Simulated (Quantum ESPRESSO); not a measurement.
# CaF2, fluorite type, strained in the (001) plane: a series in biaxial strain in the plane, part 2 of 5

Aim: how the results for CaF2, fluorite type, strained in the (001) plane change with biaxial strain in the plane.

Quantum ESPRESSO 7.5; plane-wave DFT, PBE, GBRV ultrasoft pseudopotentials.

So far. Step 2 (Variable-cell relaxation of the reference):  The last row is no step: it is a fresh SCF in the final cell with a new plane-wave basis, -0 meV from the row before.

## Step 3: Variable-cell relaxation, -4 %

What the set-up leaves free in this member is relaxed.

Contents of m0.relax.in:

```
&control
  prefix = 'm0.relax'
  outdir = './out'
  pseudo_dir = './pseudo'
  nstep = 40
  forc_conv_thr = 0.001
  calculation = 'vc-relax'
/
&system
  ibrav = 0
  nat = 6
  ntyp = 2
  ecutwfc = 50
  ecutrho = 250
  occupations = 'fixed'
/
&electrons
  conv_thr = 1e-10
  mixing_beta = 0.6
  electron_maxstep = 120
/
&ions
/
&cell
  cell_dofree = 'z'
  press_conv_thr = 0.3
/
ATOMIC_SPECIES
  Ca  40.0780  ca_pbe_v1.uspp.F.UPF
  F   18.9984  f_pbe_v1.4.uspp.F.UPF
CELL_PARAMETERS angstrom
  3.73969692960000 0.00000000000000 0.00000000000000
  0.00000000000000 3.73969692960000 0.00000000000000
  0.00000000000000 0.00000000000000 5.50908995300000
ATOMIC_POSITIONS crystal
  Ca  0.000000000000 0.000000000000 0.000000000000
  F   0.500000000000 0.000000000000 0.250000000400
  F   0.000000000000 0.500000000000 0.250000000400
  Ca  0.500000000000 0.500000000000 0.500000000000
  F   0.500000000000 0.000000000000 0.749999999600
  F   0.000000000000 0.500000000000 0.749999999600
K_POINTS automatic
  6 6 6 0 0 0
```

On the command line:

```
> OMP_NUM_THREADS=1 mpirun -n 4 pw.x -nk 4 -in m0.relax.in > m0.relax.out
```

The program printed:

```text
[banner, memory and clock lines left out]
Program PWSCF v.7.5 starts
[citation notice left out]

[...]
Message from routine setup:
[...]
bravais-lattice index     =            0
     lattice parameter (alat)  =       7.0670  a.u.
     unit-cell volume          =     519.9353 (a.u.)^3
     number of atoms/cell      =            6
     number of atomic types    =            2
     number of electrons       =        48.00
     number of Kohn-Sham states=           24
     kinetic-energy cutoff     =      50.0000  Ry
     charge density cutoff     =     250.0000  Ry
     scf convergence threshold =      1.0E-10
     mixing beta               =       0.6000
     number of iterations used =            8  plain     mixing
     energy convergence thresh.=      1.0E-04
     force convergence thresh. =      1.0E-03
     press convergence thresh. =      3.0E-01
     Exchange-correlation=  SLA  PW   PBX  PBC
                           (   1   4   3   4   0   0   0)
     nstep                     =           40

[...]
PseudoPot. # 1 for Ca read from file:
     ./pseudo/ca_pbe_v1.uspp.F.UPF
     Pseudo is Ultrasoft + core correction, Zval = 10.0
     Generated by new atomic code, or converted to UPF format
     Using radial grid of  845 points,  6 beta functions with:
                l(1) =   0
                l(2) =   0
                l(3) =   1
                l(4) =   1
                l(5) =   2
                l(6) =   2
     Q(r) pseudized with  8 coefficients,  rinner =    1.500   1.500   1.500
                                                       1.500   1.500

     PseudoPot. # 2 for F  read from file:
     ./pseudo/f_pbe_v1.4.uspp.F.UPF
     Pseudo is Ultrasoft, Zval =  7.0
     Generated by new atomic code, or converted to UPF format
     Using radial grid of  799 points,  4 beta functions with:
                l(1) =   0
                l(2) =   0
                l(3) =   1
                l(4) =   1
     Q(r) pseudized with  8 coefficients,  rinner =    0.950   0.950   0.950

     atomic species   valence    mass     pseudopotential
     Ca               10.00    40.07800     Ca( 1.00)
     F                 7.00    18.99840     F ( 1.00)

     16 Sym. Ops., with inversion, found

[...]
number of k points=    40
[...]
Dense  grid:    34697 G-vectors     FFT dimensions: (  36,  36,  54)

     Smooth grid:    24887 G-vectors     FFT dimensions: (  32,  32,  48)

     Initial potential from superposition of free atoms

     starting charge      47.9891, renormalised to      48.0000
     Starting wfcs are   36 randomized atomic wfcs

     per-process dynamical memory:    43.8 Mb

     Self-consistent Calculation

     iteration #  1     ecut=    50.00 Ry     beta= 0.60
     Davidson diagonalization with overlap
     ethr =  1.00E-02,  avg # of iterations =  1.0

     total energy              =    -345.14393502 Ry
     estimated scf accuracy    <       0.67832539 Ry

     iteration #  2     ecut=    50.00 Ry     beta= 0.60
[...]
total energy              =    -345.34761257 Ry
     estimated scf accuracy    <       0.31385811 Ry

     iteration #  3     ecut=    50.00 Ry     beta= 0.60
[...]
total energy              =    -345.40418376 Ry
     estimated scf accuracy    <       0.00608966 Ry

     iteration #  4     ecut=    50.00 Ry     beta= 0.60
[...]
total energy              =    -345.40555661 Ry
     estimated scf accuracy    <       0.00469422 Ry

     iteration #  5     ecut=    50.00 Ry     beta= 0.60
[...]
total energy              =    -345.40654299 Ry
     estimated scf accuracy    <       0.00000962 Ry

     iteration #  6     ecut=    50.00 Ry     beta= 0.60
[...]
total energy              =    -345.40655670 Ry
     estimated scf accuracy    <       0.00000708 Ry

     iteration #  7     ecut=    50.00 Ry     beta= 0.60
[...]
total energy              =    -345.40655719 Ry
     estimated scf accuracy    <       0.00000069 Ry

     iteration #  8     ecut=    50.00 Ry     beta= 0.60
[...]
total energy              =    -345.40655750 Ry
     estimated scf accuracy    <       0.00000027 Ry

     iteration #  9     ecut=    50.00 Ry     beta= 0.60
[...]
total energy              =    -345.40655753 Ry
     estimated scf accuracy    <       0.00000001 Ry

     iteration # 10     ecut=    50.00 Ry     beta= 0.60
[...]
total energy              =    -345.40655754 Ry
     estimated scf accuracy    <          8.0E-10 Ry

     iteration # 11     ecut=    50.00 Ry     beta= 0.60
[...]
End of self-consistent calculation

          k = 0.0000 0.0000 0.0000 (  3079 PWs)   bands (ev):

   -31.8557 -31.7985 -16.5840 -16.1332 -15.5558 -15.2674 -12.9124 -12.9124
   -12.7925 -12.7925 -12.7820 -11.9954   1.0748   1.6224   1.6224   1.7237
     2.2097   2.2097   3.4847   3.6195   3.6195   3.7740   3.7740   3.7883

          k = 0.0000 0.0000 0.1131 (  3091 PWs)   bands (ev):

   -31.8519 -31.8024 -16.5580 -16.1689 -15.5373 -15.2875 -12.9045 -12.9045
   -12.8006 -12.8006 -12.7254 -12.0455   1.2089   1.6515   1.6515   1.8428
     2.1549   2.1549   3.2813   3.6235   3.6480   3.6480   3.7764   3.7764

[...]
highest occupied level (ev):     4.0258

!    total energy              =    -345.40655754 Ry
     estimated scf accuracy    <          7.7E-11 Ry

     The total energy is the sum of the following terms:
     one-electron contribution =    -129.48298584 Ry
     hartree contribution      =      90.57218802 Ry
     xc contribution           =     -61.85796093 Ry
     ewald contribution        =    -244.63779878 Ry

     convergence has been achieved in  11 iterations

     Forces acting on atoms (cartesian axes, Ry/au):

     atom    1 type  1   force =     0.00000000    0.00000000    0.00000000
     atom    2 type  2   force =     0.00000000    0.00000000    0.00000001
     atom    3 type  2   force =     0.00000000    0.00000000    0.00000001
     atom    4 type  1   force =     0.00000000    0.00000000    0.00000000
     atom    5 type  2   force =     0.00000000    0.00000000   -0.00000001
     atom    6 type  2   force =     0.00000000    0.00000000   -0.00000001

     Total force =     0.000000     Total SCF correction =     0.000000
     SCF correction compared to forces is large: reduce conv_thr to get better values

     Computing stress (Cartesian axis) and pressure

          total   stress  (Ry/bohr**3)                   (kbar)     P=       76.27
   0.00063461   0.00000000   0.00000000           93.35        0.00        0.00
   0.00000000   0.00063461   0.00000000            0.00       93.35        0.00
   0.00000000   0.00000000   0.00028618            0.00        0.00       42.10

     BFGS Geometry Optimization
     Energy error            =      1.1E-03 Ry
     Gradient error          =      8.6E-09 Ry/Bohr
     Cell gradient error     =      4.2E+01 kbar

     number of scf cycles    =   1
     number of bfgs steps    =   0

     enthalpy           new  =    -345.4065575350 Ry

     new trust radius        =       0.0326271955 bohr
     new conv_thr            =            1.0E-10 Ry

     new unit-cell volume =    523.65511 a.u.^3 (    77.59768 Ang^3 )
     density =      3.34150 g/cm^3

CELL_PARAMETERS (angstrom)
   3.739696930   0.000000000   0.000000000
   0.000000000   3.739696930   0.000000000
   0.000000000   0.000000000   5.548504358

ATOMIC_POSITIONS (crystal)
Ca               0.0000000000        0.0000000000        0.0000000000
F                0.5000000000        0.0000000000        0.2500000012
F                0.0000000000        0.5000000000        0.2500000012
Ca               0.5000000000        0.5000000000        0.5000000000
F                0.5000000000        0.0000000000        0.7499999988
F                0.0000000000        0.5000000000        0.7499999988

[...]
NEW-OLD atomic charge density approx. for the potential
     New effective cutoffs (rho, wfc):  249.65   49.99

     per-process dynamical memory:    78.8 Mb

[...]
!    total energy              =    -345.40744967 Ry
[...]
Total force =     0.000000     Total SCF correction =     0.000000
[...]
number of bfgs steps    =   1
[...]
new trust radius        =       0.0487666554 bohr
[...]
!    total energy              =    -345.40815812 Ry
[...]
Total force =     0.000000     Total SCF correction =     0.000000
[...]
number of bfgs steps    =   2
[...]
new trust radius        =       0.0221067944 bohr
[...]
!    total energy              =    -345.40823734 Ry
[...]
Total force =     0.000000     Total SCF correction =     0.000000
[...]
Self-consistent Calculation

     iteration #  1     ecut=    50.00 Ry     beta= 0.60
     Davidson diagonalization with overlap
     ethr =  1.00E-06,  avg # of iterations =  5.0

     total energy              =    -345.16042415 Ry
     estimated scf accuracy    <       0.66356574 Ry

[...]
iteration # 14     ecut=    50.00 Ry     beta= 0.60
[...]
End of self-consistent calculation

          k = 0.0000 0.0000 0.0000 (  3167 PWs)   bands (ev):

   -32.1993 -32.1508 -16.7576 -16.2977 -15.6999 -15.4554 -13.2412 -13.2412
   -13.1389 -13.1389 -13.1202 -12.3557   0.9442   1.4688   1.4688   1.6147
     2.0215   2.0215   3.1781   3.4607   3.4607   3.5022   3.6135   3.6135

          k = 0.0000 0.0000 0.1106 (  3160 PWs)   bands (ev):

   -32.1961 -32.1541 -16.7312 -16.3342 -15.6841 -15.4724 -13.2344 -13.2344
   -13.1459 -13.1459 -13.0645 -12.4039   1.0685   1.4972   1.4972   1.7238
     1.9716   1.9716   2.9901   3.3520   3.4861   3.4861   3.6140   3.6140

[...]
highest occupied level (ev):     3.8580

!    total energy              =    -345.40825904 Ry
     estimated scf accuracy    <          1.8E-13 Ry

     The total energy is the sum of the following terms:
     one-electron contribution =    -132.29838779 Ry
     hartree contribution      =      91.53040187 Ry
     xc contribution           =     -61.80499701 Ry
     ewald contribution        =    -242.83527611 Ry

     convergence has been achieved in  14 iterations

     Forces acting on atoms (cartesian axes, Ry/au):

     atom    1 type  1   force =     0.00000000    0.00000000    0.00000000
     atom    2 type  2   force =     0.00000000    0.00000000   -0.00000000
     atom    3 type  2   force =     0.00000000    0.00000000   -0.00000000
     atom    4 type  1   force =     0.00000000    0.00000000    0.00000000
     atom    5 type  2   force =     0.00000000    0.00000000    0.00000000
     atom    6 type  2   force =     0.00000000    0.00000000    0.00000000

     Total force =     0.000000     Total SCF correction =     0.000000
     SCF correction compared to forces is large: reduce conv_thr to get better values

     Computing stress (Cartesian axis) and pressure

          total   stress  (Ry/bohr**3)                   (kbar)     P=       52.48
   0.00053434   0.00000000   0.00000000           78.60        0.00        0.00
   0.00000000   0.00053434   0.00000000            0.00       78.60        0.00
   0.00000000   0.00000000   0.00000157            0.00        0.00        0.23

[...]
```

Wall time 62 s (4 MPI ranks of Arm Neoverse V1, shared host); peak memory 0.41 GiB; 4.1 min of CPU time.

Relaxation path:

```tsv
step	energy less that of the first step (eV)	largest force (eV/Å)	volume (Å³)
1	0.0000	0.0000	77.05
2	-0.0121	0.0000	77.60
3	-0.0218	0.0000	78.42
4	-0.0229	0.0000	78.80
5	-0.0232	0.0000	78.80
```

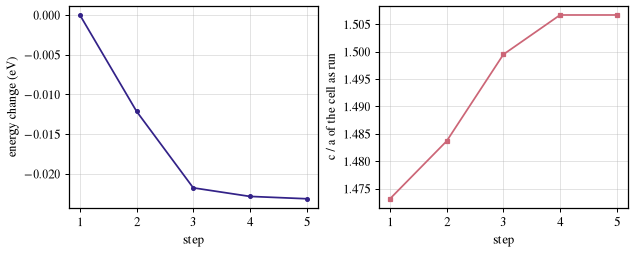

Energy and cell shape along the relaxation.

```tsv
conventional cell, symmetrised	before	after	change
a (Å)	3.740	3.740	+0.0 %
b (Å)	3.740	3.740	+0.0 %
c (Å)	5.509	5.635	+2.3 %
volume (Å³/atom)	12.84	13.13	+2.3 %
```

Final coordinates:

```xyz
6
Lattice="3.7397 0.0000 0.0000 0.0000 3.7397 0.0000 0.0000 0.0000 5.6346" Properties=species:S:1:pos:R:3 pbc="T T T"
Ca    0.0000    0.0000    0.0000
F     1.8698    0.0000    1.4086
F     0.0000    1.8698    1.4086
Ca    1.8698    1.8698    2.8173
F     1.8698    0.0000    4.2259
F     0.0000    1.8698    4.2259
```

 The last row is no step: it is a fresh SCF in the final cell with a new plane-wave basis, -0 meV from the row before.

Numbers from this step:

| Property | Result |
| --- | --- |
| free energy | -4699.5188 eV |
| valence top, on the run's zero | 3.858 eV |

## Step 4: Ground state, -4 %

The self-consistent run of this member.

Contents of m0.scf.in:

```
&control
  prefix = 'm0.scf'
  outdir = './out'
  pseudo_dir = './pseudo'
  calculation = 'scf'
  tprnfor = .true.
/
&system
  ibrav = 0
  nat = 6
  ntyp = 2
  ecutwfc = 40
  ecutrho = 200
  occupations = 'fixed'
  nbnd = 28
/
&electrons
  conv_thr = 1e-09
  mixing_beta = 0.6
  electron_maxstep = 120
/
ATOMIC_SPECIES
  Ca  40.0780  ca_pbe_v1.uspp.F.UPF
  F   18.9984  f_pbe_v1.4.uspp.F.UPF
CELL_PARAMETERS angstrom
  3.73969693000000 0.00000000000000 0.00000000000000
  0.00000000000000 3.73969693000000 0.00000000000000
  0.00000000000000 0.00000000000000 5.63456925300000
ATOMIC_POSITIONS crystal
  Ca  0.000000000000 0.000000000000 0.000000000000
  F   0.500000000000 0.000000000000 0.250000000300
  F   0.000000000000 0.500000000000 0.250000000300
  Ca  0.500000000000 0.500000000000 0.500000000000
  F   0.500000000000 0.000000000000 0.749999999700
  F   0.000000000000 0.500000000000 0.749999999700
K_POINTS automatic
  6 6 6 0 0 0
```

On the command line:

```
> OMP_NUM_THREADS=1 mpirun -n 4 pw.x -nk 4 -in m0.scf.in > m0.scf.out
```

The program printed:

```text
[banner, memory and clock lines left out]
Program PWSCF v.7.5 starts
[citation notice left out]

[...]
Message from routine setup:
[...]
bravais-lattice index     =            0
     lattice parameter (alat)  =       7.0670  a.u.
     unit-cell volume          =     531.7777 (a.u.)^3
     number of atoms/cell      =            6
     number of atomic types    =            2
     number of electrons       =        48.00
     number of Kohn-Sham states=           28
     kinetic-energy cutoff     =      40.0000  Ry
     charge density cutoff     =     200.0000  Ry
     scf convergence threshold =      1.0E-09
     mixing beta               =       0.6000
     number of iterations used =            8  plain     mixing
     Exchange-correlation=  SLA  PW   PBX  PBC
                           (   1   4   3   4   0   0   0)

[...]
PseudoPot. # 1 for Ca read from file:
     ./pseudo/ca_pbe_v1.uspp.F.UPF
     Pseudo is Ultrasoft + core correction, Zval = 10.0
     Generated by new atomic code, or converted to UPF format
     Using radial grid of  845 points,  6 beta functions with:
                l(1) =   0
                l(2) =   0
                l(3) =   1
                l(4) =   1
                l(5) =   2
                l(6) =   2
     Q(r) pseudized with  8 coefficients,  rinner =    1.500   1.500   1.500
                                                       1.500   1.500

     PseudoPot. # 2 for F  read from file:
     ./pseudo/f_pbe_v1.4.uspp.F.UPF
     Pseudo is Ultrasoft, Zval =  7.0
     Generated by new atomic code, or converted to UPF format
     Using radial grid of  799 points,  4 beta functions with:
                l(1) =   0
                l(2) =   0
                l(3) =   1
                l(4) =   1
     Q(r) pseudized with  8 coefficients,  rinner =    0.950   0.950   0.950

     atomic species   valence    mass     pseudopotential
     Ca               10.00    40.07800     Ca( 1.00)
     F                 7.00    18.99840     F ( 1.00)

     16 Sym. Ops., with inversion, found

[...]
number of k points=    40
[...]
Dense  grid:    25343 G-vectors     FFT dimensions: (  32,  32,  48)

     Smooth grid:    18219 G-vectors     FFT dimensions: (  30,  30,  45)

     Check: negative core charge=   -0.000001

     Initial potential from superposition of free atoms

     starting charge      47.9891, renormalised to      48.0000
     Starting wfcs are   36 randomized atomic wfcs

     per-process dynamical memory:    32.9 Mb

     Self-consistent Calculation

     iteration #  1     ecut=    40.00 Ry     beta= 0.60
     Davidson diagonalization with overlap
     ethr =  1.00E-02,  avg # of iterations =  2.0

     total energy              =    -345.14218416 Ry
     estimated scf accuracy    <       0.68299350 Ry

     iteration #  2     ecut=    40.00 Ry     beta= 0.60
[...]
total energy              =    -345.34729924 Ry
     estimated scf accuracy    <       0.32145279 Ry

     iteration #  3     ecut=    40.00 Ry     beta= 0.60
[...]
total energy              =    -345.40552506 Ry
     estimated scf accuracy    <       0.00605845 Ry

     iteration #  4     ecut=    40.00 Ry     beta= 0.60
[...]
total energy              =    -345.40654330 Ry
     estimated scf accuracy    <       0.00290228 Ry

     iteration #  5     ecut=    40.00 Ry     beta= 0.60
[...]
total energy              =    -345.40716397 Ry
     estimated scf accuracy    <       0.00000899 Ry

     iteration #  6     ecut=    40.00 Ry     beta= 0.60
[...]
total energy              =    -345.40717304 Ry
     estimated scf accuracy    <       0.00000100 Ry

     iteration #  7     ecut=    40.00 Ry     beta= 0.60
[...]
total energy              =    -345.40717275 Ry
     estimated scf accuracy    <       0.00000072 Ry

     iteration #  8     ecut=    40.00 Ry     beta= 0.60
[...]
total energy              =    -345.40717289 Ry
     estimated scf accuracy    <       0.00000026 Ry

     iteration #  9     ecut=    40.00 Ry     beta= 0.60
[...]
total energy              =    -345.40717293 Ry
     estimated scf accuracy    <          5.8E-09 Ry

     iteration # 10     ecut=    40.00 Ry     beta= 0.60
[...]
total energy              =    -345.40717293 Ry
     estimated scf accuracy    <          1.5E-09 Ry

     iteration # 11     ecut=    40.00 Ry     beta= 0.60
[...]
End of self-consistent calculation

          k = 0.0000 0.0000 0.0000 (  2261 PWs)   bands (ev):

   -32.1996 -32.1511 -16.7579 -16.2981 -15.7003 -15.4559 -13.2411 -13.2411
   -13.1389 -13.1389 -13.1202 -12.3558   0.9440   1.4686   1.4686   1.6144
     2.0215   2.0215   3.1777   3.4605   3.4605   3.5017   3.6133   3.6133
    11.1073  11.8603  12.8644  13.0838

          k = 0.0000 0.0000 0.1106 (  2265 PWs)   bands (ev):

   -32.1963 -32.1543 -16.7315 -16.3346 -15.6845 -15.4728 -13.2344 -13.2344
   -13.1458 -13.1458 -13.0645 -12.4040   1.0682   1.4971   1.4971   1.7236
     1.9715   1.9715   2.9897   3.3517   3.4858   3.4858   3.6140   3.6140
    11.3320  11.9204  12.8719  13.2410

[...]
highest occupied, lowest unoccupied level (ev):     3.8578   11.1073

!    total energy              =    -345.40717293 Ry
     estimated scf accuracy    <          2.2E-10 Ry

     The total energy is the sum of the following terms:
     one-electron contribution =    -132.29595229 Ry
     hartree contribution      =      91.52905182 Ry
     xc contribution           =     -61.80499636 Ry
     ewald contribution        =    -242.83527609 Ry

     convergence has been achieved in  11 iterations

     Forces acting on atoms (cartesian axes, Ry/au):

     atom    1 type  1   force =     0.00000000    0.00000000    0.00000000
     atom    2 type  2   force =     0.00000000    0.00000000    0.00000003
     atom    3 type  2   force =     0.00000000    0.00000000    0.00000003
     atom    4 type  1   force =     0.00000000    0.00000000    0.00000000
     atom    5 type  2   force =     0.00000000    0.00000000   -0.00000003
     atom    6 type  2   force =     0.00000000    0.00000000   -0.00000003

     Total force =     0.000000     Total SCF correction =     0.000000
     SCF correction compared to forces is large: reduce conv_thr to get better values

[...]
```

Wall time 13 s (4 MPI ranks); peak memory 0.33 GiB.

Read from the output:

```
free energy                          : -4699.5040 eV
conduction bottom, on the run's zero : 11.11 eV
gap by band count                    : 7.250 eV
```

(Continued in part 3 of 5.)

[Logs are printed without paths, hosts, clocks, repeated set-up lines and the standing remarks that a program may print on its own settings, such as how far it seeks lower states.]

[Hosts, paths, dates, database ids (printed as entryN), source tags and the programs' standing remarks are cut or masked in the printed files.]

[Maps of the electrostatic potential energy from the unnamed code leave out the sawtooth potential of an applied field or a dipole correction, so their vacuum need not be flat; planar profiles and work functions include it.]
